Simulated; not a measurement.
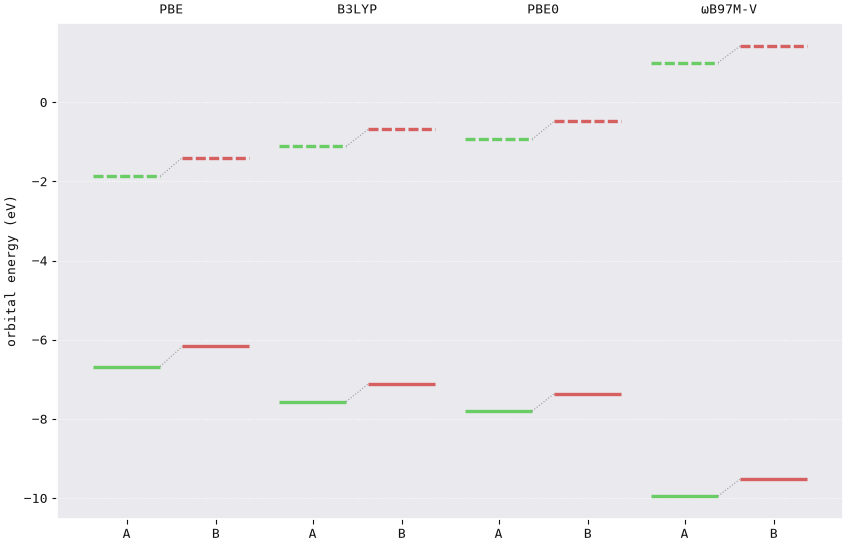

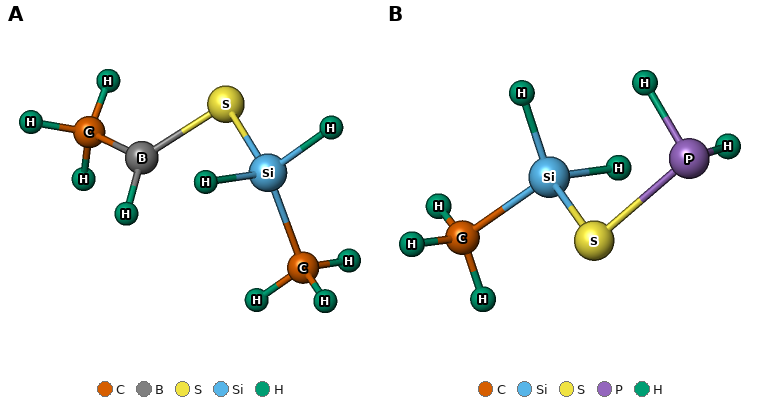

One change: A, C₂H₉BSSi (SMILES CBS[SiH2]C), becomes B, CH₇PSSi (SMILES C[SiH2]SP). CH₄B (bound through B) on S is replaced by PH₂. HOMO (solid) and LUMO (dashed) computed in def2-TZVPP at PBE0-D4/def2-TZVP geometries, both minima by their frequencies, gas phase. Empty levels above zero depend strongly on the basis.

**What does the change do to HOMO and LUMO?**

PBE: the HOMO rises by 0.51 eV, the LUMO rises by 0.48 eV, and the separation goes from 4.80 to 4.77 eV. B3LYP: the HOMO rises by 0.45 eV, the LUMO rises by 0.43 eV, and the separation goes from 6.45 to 6.43 eV. PBE0: the HOMO rises by 0.44 eV, the LUMO rises by 0.46 eV, and the separation goes from 6.86 to 6.88 eV. ωB97M-V: the HOMO rises by 0.43 eV, the LUMO rises by 0.43 eV, and the separation goes from 10.95 to 10.94 eV.

**Do the functionals agree on the effect?**

They agree on the direction for both levels; the HOMO shift lies between 0.43 and 0.51 eV and the LUMO shift between 0.43 and 0.48 eV, while the separations themselves differ by up to 6.2 eV between functionals.

Known limits of this run: one conformer of each flexible molecule.
